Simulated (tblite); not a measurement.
## C₅H₈GeOS₂: geometry relaxation (part 1 of 4)

The run: geometry relaxation of C₅H₈GeOS₂. Method and program: GFN2-xTB geometry optimisation, gas phase (tblite 0.8.0).

It belongs to a series of runs on one base structure; here: S inserted into a C-Ge bond.

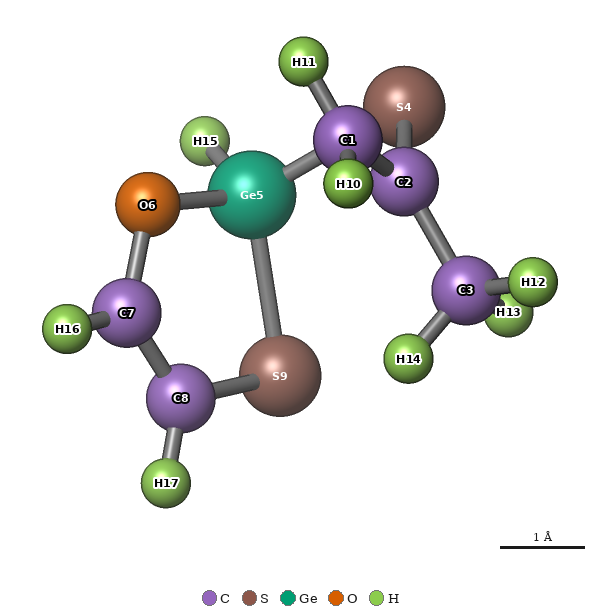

*The input geometry (ball-and-stick view, seen at a tilt; atoms are numbered from 1 in the order of the input). Sticks mark near contacts.*

**Input file**
```
{"job": {"kind": "relax", "xc": "GFN2-xTB", "basis": "xTB"}, "charge": 0, "multiplicity": 1}
C     -0.489100     0.329000    -1.931100
C     -1.160500     0.539400    -0.793800
C     -1.993600    -0.556000    -0.188700
S     -1.055600     2.142100     0.021800
Ge     0.711200     1.556400     1.263100
O      1.902800     0.661600     0.267500
C      2.055900    -0.668100     0.628100
C      1.358700    -1.151900     1.667500
S      0.232400    -0.107900     2.611400
H     -0.557600    -0.625600    -2.437300
H      0.105600     1.118400    -2.366800
H     -2.803700    -0.845900    -0.906700
H     -2.484600    -0.202800     0.758100
H     -1.369100    -1.439100     0.033100
H      1.353500     2.764700     2.000200
H      2.729000    -1.308500     0.091700
H      1.457800    -2.193700     1.944400
```

The first line tells a small driver script what to run in tblite; the rest is the geometry in Å.

Run on 1 CPU thread, shared host.

Run as:
```bash
OMP_NUM_THREADS=1 python <driver script> task.json out
```

**Log**
```
step      E/eV     max force
  0    -742.55057    1.835
  1    -742.66033    0.853
  2    -742.70922    0.625
  3    -742.72756    0.310
  4    -742.73790    0.258
  5    -742.75184    0.352
  6    -742.76550    0.354
  7    -742.77639    0.308
  8    -742.78432    0.231
  9    -742.79002    0.210
 10    -742.79392    0.148
 11    -742.79664    0.138
 12    -742.79893    0.150
 13    -742.80112    0.190
 14    -742.80333    0.134
 15    -742.80519    0.093
 16    -742.80609    0.053
 17    -742.80648    0.049
 18    -742.80676    0.047
 19    -742.80705    0.045
 20    -742.80740    0.046
 21    -742.80785    0.056
 22    -742.80833    0.057
 23    -742.80877    0.046
 24    -742.80911    0.043
 25    -742.80944    0.047
 26    -742.80982    0.055
 27    -742.81022    0.051
 28    -742.81055    0.051
 29    -742.81079    0.037
 30    -742.81099    0.032
 31    -742.81120    0.036
 32    -742.81143    0.046
 33    -742.81165    0.041
 34    -742.81189    0.047
 35    -742.81219    0.050
 36    -742.81252    0.051
 37    -742.81279    0.047
 38    -742.81298    0.043
 39    -742.81316    0.043
 40    -742.81338    0.045
 41    -742.81365    0.046
 42    -742.81396    0.049
 43    -742.81431    0.047
 44    -742.81469    0.052
 45    -742.81510    0.050
 46    -742.81549    0.065
 47    -742.81584    0.059
 48    -742.81614    0.042
 49    -742.81645    0.044
 50    -742.81679    0.049
 51    -742.81720    0.063
 52    -742.81773    0.078
 53    -742.81839    0.080
 54    -742.81912    0.064
 55    -742.81982    0.069
 56    -742.82038    0.059
 57    -742.82081    0.048
 58    -742.82112    0.047
 59    -742.82140    0.055
 60    -742.82169    0.052
 61    -742.82200    0.050
 62    -742.82230    0.049
 63    -742.82254    0.043
 64    -742.82270    0.040
 65    -742.82282    0.026
 66    -742.82290    0.025
 67    -742.82298    0.023
 68    -742.82306    0.025
 69    -742.82313    0.021
 70    -742.82320    0.022
 71    -742.82326    0.024
 72    -742.82334    0.025
 73    -742.82344    0.027
 74    -742.82355    0.028
 75    -742.82366    0.024
 76    -742.82377    0.028
 77    -742.82389    0.035
 78    -742.82407    0.042
 79    -742.82431    0.042
 80    -742.82454    0.040
 81    -742.82477    0.043
 82    -742.82508    0.044
 83    -742.82544    0.053
 84    -742.82584    0.044
 85    -742.82623    0.043
 86    -742.82662    0.036
 87    -742.82700    0.056
 88    -742.82716    0.073
 89    -742.82771    0.061
 90    -742.82809    0.061
 91    -742.82775    0.235
 92    -742.82971    0.132
 93    -742.83062    0.074
 94    -742.83192    0.140
 95    -742.83323    0.106
 96    -742.83732    0.191
 97    -742.83822    0.150
 98    -742.84035    0.130
 99    -742.83983    0.284
100    -742.84288    0.090
101    -742.84421    0.092
102    -742.84802    0.103
103    -742.84977    0.119
104    -742.85380    0.155
105    -742.85731    0.152
106    -742.84855    0.547
107    -742.86222    0.113
108    -742.86347    0.066
109    -742.86481    0.107
110    -742.86546    0.114
111    -742.86638    0.095
112    -742.86713    0.073
113    -742.86757    0.053
114    -742.86802    0.047
115    -742.86850    0.058
116    -742.86905    0.067
117    -742.86967    0.077
118    -742.87030    0.056
119    -742.87089    0.091
120    -742.87152    0.068
121    -742.87219    0.062
122    -742.87298    0.064
123    -742.87376    0.056
124    -742.87442    0.062
125    -742.87488    0.067
126    -742.87512    0.155
127    -742.87599    0.065
128    -742.87670    0.053
129    -742.87751    0.052
130    -742.87808    0.051
131    -742.87862    0.044
132    -742.87897    0.053
133    -742.87904    0.051
134    -742.87938    0.045
135    -742.87953    0.038
136    -742.87969    0.027
137    -742.87975    0.019
138    -742.87987    0.019
139    -742.87996    0.022
140    -742.88012    0.025
141    -742.88028    0.039
142    -742.88047    0.049
143    -742.88068    0.057
144    -742.88092    0.053
145    -742.88122    0.045
146    -742.88157    0.047
147    -742.88191    0.046
148    -742.88222    0.044
149    -742.88252    0.048
150    -742.88289    0.044
151    -742.88326    0.042
152    -742.88353    0.037
153    -742.88374    0.034
154    -742.88393    0.039
155    -742.88412    0.038
156    -742.88431    0.027
157    -742.88440    0.027
158    -742.88451    0.021
159    -742.88462    0.020
160    -742.88473    0.018
161    -742.88481    0.016
162    -742.88486    0.014
163    -742.88490    0.012
164    -742.88493    0.012
165    -742.88496    0.010
166    -742.88498    0.010
167    -742.88500    0.011
168    -742.88502    0.011
169    -742.88504    0.013
170    -742.88507    0.013
171    -742.88511    0.020
172    -742.88518    0.025
173    -742.88529    0.029
174    -742.88548    0.040
175    -742.88580    0.054
176    -742.88631    0.081
177    -742.88704    0.106
178    -742.88790    0.096
179    -742.88879    0.067
180    -742.88931    0.086
181    -742.88921    0.102
182    -742.88967    0.047
183    -742.88976    0.049
184    -742.88988    0.018
185    -742.88995    0.019
186    -742.89000    0.019
187    -742.89004    0.015
188    -742.89006    0.011
189    -742.89008    0.009
```

**Trajectory as extended XYZ (Å, eV, eV/Å), 48 of the 190 frames kept, from step=0 to step=189**
```
17
Properties=species:S:1:pos:R:3:forces:R:3 step=0 energy=-742.55057
C    -0.4891    0.3290   -1.9311   -0.3400   0.4200   0.6490
C    -1.1605    0.5394   -0.7938    0.3410  -0.6950  -0.8460
C    -1.9936   -0.5560   -0.1887   -0.8760   0.2580   0.4640
S    -1.0556    2.1421    0.0218    0.0450  -0.1200  -0.1230
Ge    0.7112    1.5564    1.2631   -0.3480   0.7000   0.0820
O     1.9028    0.6616    0.2675    0.6200  -1.0270  -0.0720
C     2.0559   -0.6681    0.6281   -1.1870   0.7650   1.1720
C     1.3587   -1.1519    1.6675    0.2580  -0.0250  -0.3360
S     0.2324   -0.1079    2.6114    0.6730  -1.0510  -0.2200
H    -0.5576   -0.6256   -2.4373    0.0740   0.2310   0.0490
H     0.1056    1.1184   -2.3668   -0.0350  -0.2000  -0.0680
H    -2.8037   -0.8459   -0.9067    0.6910   0.1670   0.6330
H    -2.4846   -0.2028    0.7581    0.4640  -0.3870  -0.8370
H    -1.3691   -1.4391    0.0331   -0.3370   0.4030  -0.0980
H     1.3535    2.7647    2.0002    0.0420  -0.1180  -0.2720
H     2.7290   -1.3085    0.0917    0.1390   0.3360  -0.3680
H     1.4578   -2.1937    1.9444   -0.2250   0.3420   0.1880
17
Properties=species:S:1:pos:R:3:forces:R:3 step=4 energy=-742.73790
C    -0.4939    0.3372   -1.9274    0.0420   0.0130  -0.0950
C    -1.1615    0.5162   -0.8041    0.0610   0.1240  -0.0310
C    -2.0053   -0.5452   -0.1829   -0.0930   0.0730   0.0500
S    -1.0559    2.1308    0.0077   -0.0530  -0.0160  -0.0990
Ge    0.6896    1.5798    1.2698   -0.0420  -0.1790   0.0440
O     1.9276    0.6362    0.2681   -0.0750   0.0910   0.2090
C     2.0367   -0.6575    0.6527   -0.0330   0.1760   0.0280
C     1.3597   -1.1645    1.6701    0.0790  -0.1780  -0.0040
S     0.2658   -0.1601    2.6055   -0.0060  -0.0220   0.1310
H    -0.5512   -0.6097   -2.4367    0.0460  -0.0210  -0.0960
H     0.1061    1.1104   -2.3715    0.0190   0.0070  -0.0240
H    -2.7830   -0.8422   -0.8816   -0.0940  -0.0310  -0.0140
H    -2.4721   -0.2116    0.7376   -0.0050   0.0780   0.0600
H    -1.3918   -1.4166    0.0304    0.0370  -0.1030   0.0630
H     1.3605    2.7629    1.9804    0.0790   0.0490  -0.1600
H     2.7175   -1.2659    0.0821    0.0960   0.1060  -0.2150
H     1.4442   -2.1880    1.9621   -0.0580  -0.1660   0.1550
17
Properties=species:S:1:pos:R:3:forces:R:3 step=8 energy=-742.78432
C    -0.4898    0.3387   -1.9458    0.0120  -0.0500  -0.0070
C    -1.1577    0.5175   -0.8202   -0.0810  -0.0990  -0.0530
C    -2.0119   -0.5336   -0.1786    0.0290  -0.0600  -0.0280
S    -1.0650    2.1270   -0.0207    0.0860   0.0420   0.0960
Ge    0.6597    1.5565    1.2932   -0.0810   0.0980   0.1310
O     1.9175    0.6552    0.3259   -0.0900  -0.0830   0.1490
C     2.0391   -0.6493    0.6662    0.0370  -0.1400   0.0100
C     1.3762   -1.2050    1.6741   -0.0010   0.1060   0.0430
S     0.2876   -0.1997    2.6359    0.0200   0.0160   0.0270
H    -0.5350   -0.6051   -2.4629    0.0100  -0.0240  -0.0500
H     0.1150    1.1123   -2.3841   -0.0080   0.0210  -0.0080
H    -2.7967   -0.8445   -0.8682   -0.0250   0.0590   0.0390
H    -2.4695   -0.1896    0.7467    0.0400   0.0840  -0.0730
H    -1.4061   -1.4148    0.0434   -0.0020   0.0430   0.0210
H     1.3827    2.7700    1.9205   -0.0560  -0.0760  -0.1220
H     2.7206   -1.1970    0.0311    0.0000  -0.0240   0.0080
H     1.4261   -2.2264    2.0057    0.1100   0.0860  -0.1840
17
Properties=species:S:1:pos:R:3:forces:R:3 step=12 energy=-742.79893
C    -0.4871    0.3331   -1.9534    0.0210   0.0020  -0.0700
C    -1.1620    0.5113   -0.8329    0.0380   0.0270   0.0480
C    -2.0122   -0.5335   -0.1812   -0.0290   0.0490  -0.0010
S    -1.0562    2.1246   -0.0187   -0.0200  -0.0680  -0.0420
Ge    0.6381    1.5549    1.3197    0.0130  -0.1050  -0.0030
O     1.9021    0.6527    0.3629    0.0250   0.0670  -0.0780
C     2.0414   -0.6559    0.6723   -0.0780   0.1110   0.0640
C     1.3823   -1.2061    1.6840    0.0480  -0.0050  -0.0280
S     0.2960   -0.2090    2.6539   -0.0040  -0.0390   0.0850
H    -0.5281   -0.6073   -2.4798   -0.0050   0.0120  -0.0070
H     0.1142    1.1136   -2.3875   -0.0170  -0.0220   0.0060
H    -2.8081   -0.8379   -0.8593   -0.0090  -0.0040   0.0090
H    -2.4620   -0.1675    0.7387    0.0190   0.0440  -0.0130
H    -1.4087   -1.4116    0.0517   -0.0090   0.0050  -0.0020
H     1.3819    2.7643    1.8833   -0.0080   0.0500  -0.0070
H     2.7217   -1.1837    0.0187   -0.0390  -0.0440   0.0730
H     1.4397   -2.2298    1.9900    0.0540  -0.0790  -0.0340
17
Properties=species:S:1:pos:R:3:forces:R:3 step=16 energy=-742.80609
C    -0.4866    0.3298   -1.9631    0.0140   0.0000  -0.0230
C    -1.1559    0.5076   -0.8392   -0.0190  -0.0310  -0.0210
C    -2.0136   -0.5265   -0.1839   -0.0060  -0.0130   0.0190
S    -1.0530    2.1117   -0.0231    0.0010   0.0450   0.0160
Ge    0.6270    1.5401    1.3364    0.0140   0.0370  -0.0110
O     1.8972    0.6620    0.3697   -0.0210  -0.0070   0.0020
C     2.0356   -0.6436    0.6806    0.0140  -0.0350   0.0070
C     1.3901   -1.2089    1.6921    0.0000   0.0060  -0.0060
S     0.3036   -0.2256    2.6802    0.0360  -0.0340   0.0130
H    -0.5257   -0.6077   -2.4925   -0.0200  -0.0150  -0.0180
H     0.1128    1.1125   -2.3908    0.0330   0.0160  -0.0380
H    -2.8166   -0.8336   -0.8523    0.0100   0.0100  -0.0120
H    -2.4545   -0.1441    0.7325   -0.0120   0.0190   0.0290
H    -1.4145   -1.4061    0.0558   -0.0220  -0.0070   0.0030
H     1.3764    2.7687    1.8596   -0.0440   0.0090   0.0250
H     2.7101   -1.1824    0.0309    0.0040  -0.0100   0.0050
H     1.4609   -2.2419    1.9697    0.0190   0.0100   0.0080
17
Properties=species:S:1:pos:R:3:forces:R:3 step=20 energy=-742.80740
C    -0.4852    0.3296   -1.9681   -0.0140   0.0010   0.0030
C    -1.1558    0.5059   -0.8436    0.0170   0.0270   0.0120
C    -2.0151   -0.5250   -0.1819    0.0000   0.0230  -0.0160
S    -1.0521    2.1133   -0.0231    0.0080  -0.0290  -0.0230
Ge    0.6261    1.5408    1.3379   -0.0140  -0.0380   0.0150
O     1.8934    0.6610    0.3702    0.0050  -0.0150  -0.0030
C     2.0365   -0.6447    0.6822   -0.0040   0.0150  -0.0100
C     1.3921   -1.2104    1.6934    0.0220  -0.0190   0.0030
S     0.3115   -0.2317    2.6867    0.0010   0.0460  -0.0020
H    -0.5289   -0.6087   -2.4980   -0.0050   0.0210  -0.0040
H     0.1168    1.1123   -2.3975   -0.0170  -0.0360   0.0020
H    -2.8169   -0.8309   -0.8528   -0.0040   0.0130   0.0130
H    -2.4548   -0.1374    0.7350    0.0110  -0.0080  -0.0330
H    -1.4198   -1.4072    0.0580   -0.0120   0.0070   0.0110
H     1.3667    2.7728    1.8622   -0.0250   0.0140   0.0290
H     2.7097   -1.1847    0.0335    0.0200  -0.0050  -0.0210
H     1.4688   -2.2430    1.9683    0.0120  -0.0160   0.0240
17
Properties=species:S:1:pos:R:3:forces:R:3 step=24 energy=-742.80911
C    -0.4870    0.3289   -1.9752   -0.0100  -0.0130  -0.0050
C    -1.1524    0.5077   -0.8481    0.0000  -0.0330   0.0030
C    -2.0157   -0.5181   -0.1835   -0.0100  -0.0160  -0.0060
S    -1.0474    2.1107   -0.0282    0.0250   0.0230   0.0070
Ge    0.6215    1.5354    1.3434    0.0180   0.0050  -0.0100
O     1.8887    0.6560    0.3698    0.0130   0.0130  -0.0060
C     2.0391   -0.6482    0.6823    0.0050  -0.0070   0.0010
C     1.4013   -1.2160    1.6968    0.0200   0.0140   0.0180
S     0.3265   -0.2325    2.6959   -0.0060  -0.0240   0.0030
H    -0.5368   -0.6063   -2.5083   -0.0180  -0.0250   0.0020
H     0.1200    1.1039   -2.4090   -0.0110   0.0150   0.0120
H    -2.8194   -0.8225   -0.8515   -0.0220   0.0130  -0.0130
H    -2.4535   -0.1272    0.7319   -0.0050   0.0230  -0.0120
H    -1.4320   -1.4059    0.0640    0.0280   0.0210  -0.0150
H     1.3420    2.7813    1.8753   -0.0210  -0.0370   0.0080
H     2.7133   -1.1875    0.0322   -0.0070   0.0190  -0.0090
H     1.4848   -2.2479    1.9745    0.0010   0.0090   0.0230
17
Properties=species:S:1:pos:R:3:forces:R:3 step=28 energy=-742.81055
C    -0.4913    0.3246   -1.9820    0.0060  -0.0060  -0.0030
C    -1.1494    0.5048   -0.8512   -0.0220   0.0390  -0.0250
C    -2.0193   -0.5143   -0.1869    0.0000   0.0260   0.0050
S    -1.0361    2.1111   -0.0323    0.0080  -0.0300  -0.0170
Ge    0.6212    1.5288    1.3456   -0.0120  -0.0220  -0.0060
O     1.8886    0.6540    0.3690   -0.0010  -0.0040   0.0150
C     2.0426   -0.6505    0.6828    0.0220   0.0120   0.0170
C     1.4152   -1.2175    1.7046    0.0010   0.0090   0.0000
S     0.3366   -0.2373    2.7032    0.0000  -0.0120  -0.0130
H    -0.5484   -0.6100   -2.5160   -0.0110  -0.0070   0.0040
H     0.1177    1.0990   -2.4144   -0.0090  -0.0020   0.0000
H    -2.8271   -0.8124   -0.8535    0.0140  -0.0120  -0.0030
H    -2.4538   -0.1134    0.7251   -0.0170   0.0020   0.0200
H    -1.4345   -1.3999    0.0647   -0.0130  -0.0080  -0.0160
H     1.3168    2.7786    1.8898    0.0240  -0.0090   0.0170
H     2.7154   -1.1848    0.0273   -0.0070   0.0000   0.0040
H     1.4989   -2.2487    1.9865    0.0170   0.0250   0.0010
17
Properties=species:S:1:pos:R:3:forces:R:3 step=32 energy=-742.81143
C    -0.4937    0.3209   -1.9874   -0.0200   0.0060  -0.0040
C    -1.1528    0.5077   -0.8583   -0.0010  -0.0210   0.0100
C    -2.0225   -0.5076   -0.1880   -0.0130  -0.0100  -0.0070
S    -1.0282    2.1084   -0.0385   -0.0120   0.0440  -0.0050
Ge    0.6190    1.5215    1.3471   -0.0040   0.0220   0.0160
O     1.8888    0.6535    0.3716    0.0120   0.0120   0.0000
C     2.0497   -0.6493    0.6869    0.0040   0.0020   0.0000
C     1.4246   -1.2168    1.7094    0.0060  -0.0040   0.0020
S     0.3418   -0.2431    2.7065   -0.0180   0.0060   0.0060
H    -0.5579   -0.6140   -2.5201    0.0010   0.0030  -0.0010
H     0.1152    1.0956   -2.4189    0.0060  -0.0140  -0.0200
H    -2.8290   -0.8084   -0.8548   -0.0110  -0.0030   0.0010
H    -2.4571   -0.1046    0.7241    0.0020  -0.0120  -0.0130
H    -1.4398   -1.3959    0.0616   -0.0100   0.0160   0.0030
H     1.3066    2.7733    1.9016    0.0160  -0.0240   0.0040
H     2.7158   -1.1834    0.0253    0.0180  -0.0060   0.0100
H     1.5125   -2.2458    1.9944    0.0240  -0.0180   0.0010
```

The GFN2-xTB geometry optimisation behind this (17 atoms in its input) took 1.9 s on one thread of Arm Neoverse V1, with a peak memory of 0.18 GiB. The machine was shared, so the time is rough.
